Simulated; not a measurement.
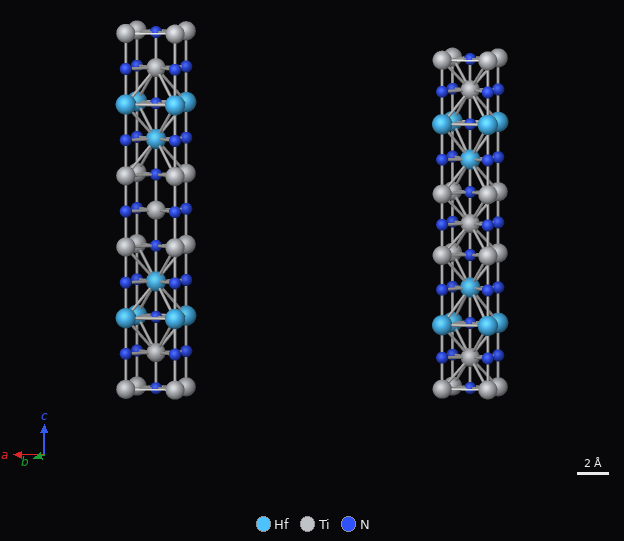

Two geometries of a crystal of Hf₂Ti₃N₅ (a generated structure, set up in I4/mmm) (coarse preliminary run), drawn at one scale. One is the start of a relaxation, the other its converged end. A ball-and-stick model of the conventional cell (2 times the calculation's cell), seen from a free direction. Lengths and directions refer to the drawn axes.

These are results of DFT PBE, scalar-relativistic, plane waves, PAW, not measurements. Set-up: plane-wave cutoff 420 eV; k-point mesh 8 × 8 × 8; occupations gaussian; smearing width 0.1 eV; collinear spin; cell and atoms relaxed; force threshold 0.04 eV/Å; at most 70 steps.

Which of the two is the end point?

Answer. The right one is the relaxed one. After 5 accepted moves (6 points after the start) the energy has fallen by 429 meV per atom. The largest force component goes from 1 to 0.019 eV/Å. Pressure: −37.05 GPa at the start and −0.30 GPa at the end. The SCF was repeated once at an unchanged geometry on a basis and grid sized afresh for the cell, which shifted the energy by 2.9 meV per atom at most. The largest moves relative to the cell, 0.15 Å, are those of Ti atoms. Largest moves by element: Ti 0.15 Å, Hf 0.12 Å, N 0.09 Å. Cell: a = b 3.355 → 3.112 Å (−7.2 %), c 23.722 → 21.919 Å (−7.6 %). Volume −20.5 %. Among the contacts that change: Ti–Ti 3.355 → 3.002 Å, N–Ti 2.372 → 2.043 Å, N–Ti 2.372 → 2.097 Å, Ti–Ti 3.355 → 3.112 Å. Bond angles that change, for instance: Hf–N–Hf 180.0° → 176.3°, Ti–N–Ti 180.0° → 177.1°. The space group stays I4/mmm (No. 139). The program noted that the starting moments weren't kept.

Run time: the PBE cell relaxation behind this (10 atoms in its input) took 6.2 min on 4 threads of Intel Xeon at 2.5 GHz (Skylake/Cascade Lake), with a peak memory of 1.1 GiB. Launch command: `dft run input.yaml --threads 4 --pin off --max-ram 8192MiB --backend cpu --events-out ev --progress --plain --runs-dir out`. The host was shared, and the program was a development build.
